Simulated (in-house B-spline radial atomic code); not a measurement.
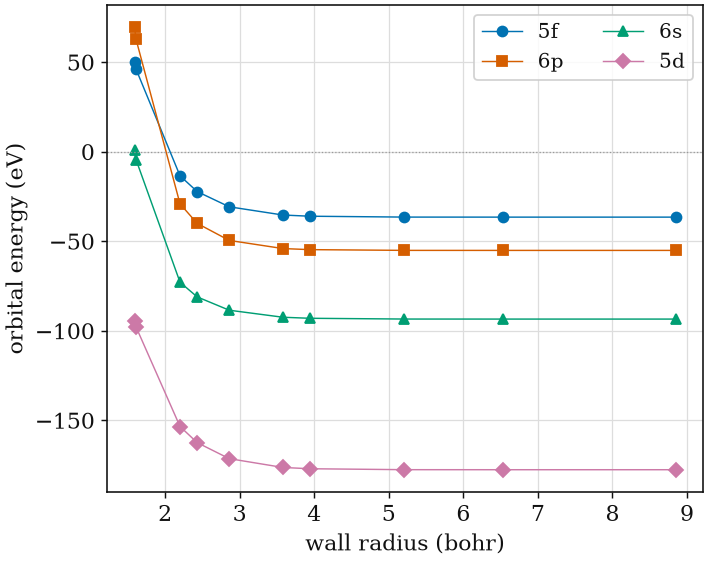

The No³⁺ ion in the configuration [Rn] 5f13. It is put inside a hard spherical wall of varying radius. Method: scalar-relativistic (spin-free one-electron X2C) PBE, spherical fractional occupations, Fermi nucleus, hard spherical wall, basis-set limit; computed with an in-house B-spline radial code. The runs are spin-unpolarised. The plot shows the outer orbital energies.

> Describe the level shifts under confinement.

The levels rise as the wall closes in: 5f goes from −36.4 eV at 8.85 bohr to 50.1 eV at 1.59 bohr and passes zero between 2.2 and 1.61 bohr. On compression 5f drops below 6p between 2.2 and 1.61 bohr; the level of higher l rises less. The fastest to rise is 6p (by 124.7 eV), the slowest 5d (by 83.2 eV): the wall presses hardest on the most extended orbitals.

Time and hardware: 10 timed runs behind this took 0.15 to 0.23 s of wall time each (median 0.18 s), on one thread (processor not recorded).
